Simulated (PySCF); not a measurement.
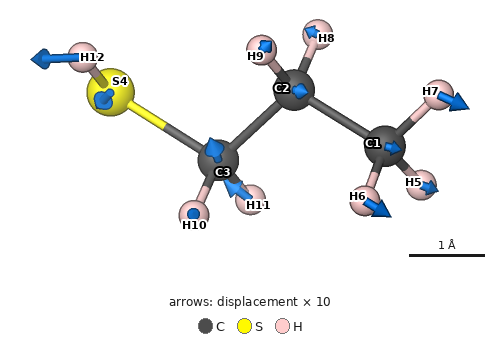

A relaxation of C₃H₈S. The starting structure is drawn; blue arrows show the displacements, magnified 10 times. The two geometries are superimposed by the best rigid fit.

The picture is a ball-and-stick view, seen from a free direction.

The start comes from MMFF94s.

All numbers below come from PBE0-D3(BJ)/def2-SVP geometry optimisation, gas phase in PySCF 2.14.0, density-fitted response routines. 

Q: Atoms of which element are displaced furthest, and by how much?

A: Hydrogen: up to 0.089 Å, against 0.049 Å for sulfur.

Q: What happened in the run?

A: The largest move after the best rigid fit is that of H12, 0.089 Å. Largest moves by element: H 0.089 Å, S 0.049 Å, C 0.044 Å. Some distances before and after: S4–H12 1.341 → 1.351 Å, C1–H5 1.095 → 1.102 Å, C2–H8 1.097 → 1.102 Å, C2–C3 1.525 → 1.520 Å. Bond angles that change, for instance: S4–C3–H11 108.3° → 104.2°, C2–C3–S4 110.7° → 114.5°. After 3 geometry steps the energy has fallen by 0.047 eV.

The PBE0-D3(BJ)/def2-SVP geometry optimisation behind this (12 atoms in its input) took 12 s on one thread (processor not recorded).
